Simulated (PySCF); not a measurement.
Input file:

```
{"job": {"kind": "nmr", "xc": "PBE0", "basis": "pcSseg-1"}, "charge": 0, "multiplicity": 1}
C      2.511596    -0.641518    -0.111117
S      1.021455    -1.500004    -0.701650
Si    -0.522370    -0.182638     0.086260
C     -2.129983    -1.191995     0.025341
Si    -0.527295     1.932761    -0.892629
C     -0.069475    -0.041966     1.903362
N      0.276117     0.077252     2.990185
H      2.510337    -0.614495     0.974482
H      2.546711     0.365032    -0.517293
H      3.360238    -1.215647    -0.468450
H     -2.033230    -2.136543     0.554394
H     -2.401184    -1.417375    -1.002012
H     -2.948653    -0.637572     0.474068
H     -0.829322     1.841917    -2.322813
H     -1.541496     2.768406    -0.250550
H      0.768957     2.603330    -0.752988
```

Run with:

```sh
OMP_NUM_THREADS=1 python probes_run.py task.json out
```

Geometry: GFN2-xTB.

Method: PBE0/pcSseg-1, SCF density, gas phase, non-relativistic (PySCF).

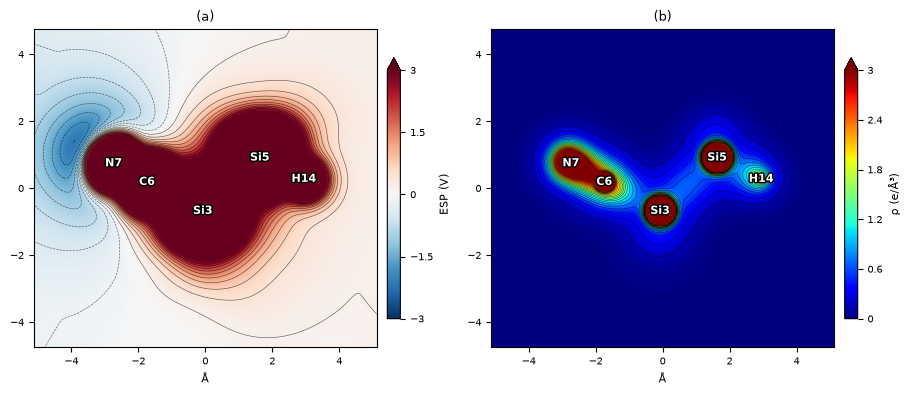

C$_{3}$H$_{9}$NSSi$_{2}$. (a) electrostatic potential; (b) total electron density on the plane of atoms Si5, Si3 and C6.

### What does the map show?

Atoms in the plane: Si, C, N and H.
C–N (1.15 Å): ρ at the midpoint is about 3.6 e/Å³.
C–Si (1.88 Å): ρ at the midpoint is about 0.87 e/Å³.
Si–Si (2.33 Å): the density is about 0.66 e/Å³ at the midpoint.
Si–H (1.46 Å): the density is about 0.79 e/Å³ at the midpoint.
Outside the dense part of the molecule the potential is most negative (−2.1 V) near N7.

Cost: the PBE0/pcSseg-1 NMR shielding run behind this (16 atoms in its input) took 70 s on one thread of Arm Neoverse N1, with a peak memory of 0.76 GiB. The host was shared with other jobs, which can slow a run.
